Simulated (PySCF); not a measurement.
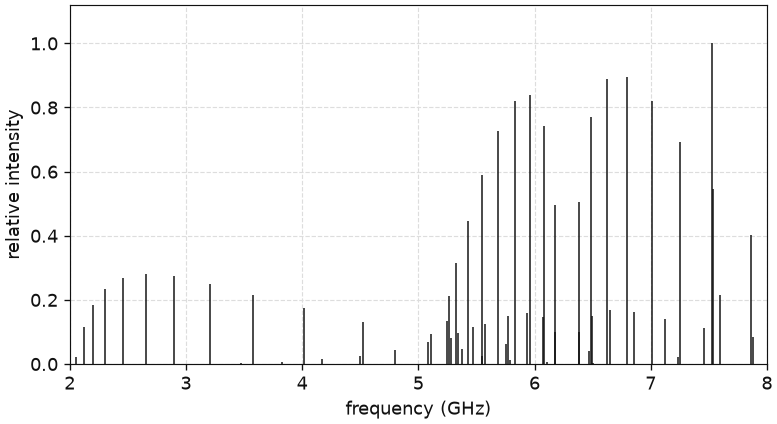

C₅H₈O (2-methyl-3-butyn-2-ol), SMILES C#CC(C)(C)O. Simulated rotational absorption lines between 2 and 8 GHz at 5 K: rigid rotor with the equilibrium constants and dipole of one optimised conformer (PBE0-D3(BJ)/def2-SVP, PySCF), commonest isotopes; no centrifugal distortion, hyperfine structure, internal rotation or nuclear-spin weights; lines within 1 MHz of each other are summed.

### What are the rotational constants, and what kind of rotor is it?

Rotational constants A, B, C = 4.829, 2.771, 2.702 GHz; Ray's κ = −0.94, a near-prolate asymmetric top.

### Assign the strongest lines, as J(Ka,Kc).

| GHz | upper | lower | type | relative intensity |
| --- | --- | --- | --- | --- |
| 7.53 | 1(1,1) | 0(0,0) | b | 1.00 |
| 6.80 | 5(2,4) | 5(1,5) | b | 0.90 |
| 6.62 | 4(2,3) | 4(1,4) | b | 0.89 |
| 5.96 | 4(2,2) | 4(1,3) | b | 0.84 |
| 5.83 | 5(2,3) | 5(1,4) | b | 0.82 |
| 7.01 | 6(2,5) | 6(1,6) | b | 0.82 |

Note: coarse grid, loose stop and no frequency check, small forces are noise and the end may be a saddle.

The PBE0-D3(BJ)/def2-SVP geometry optimisation behind this (14 atoms in its input) took 56 s of wall time on one thread of Arm Neoverse N1, with a peak memory of 0.48 GiB. The host was shared with other jobs.
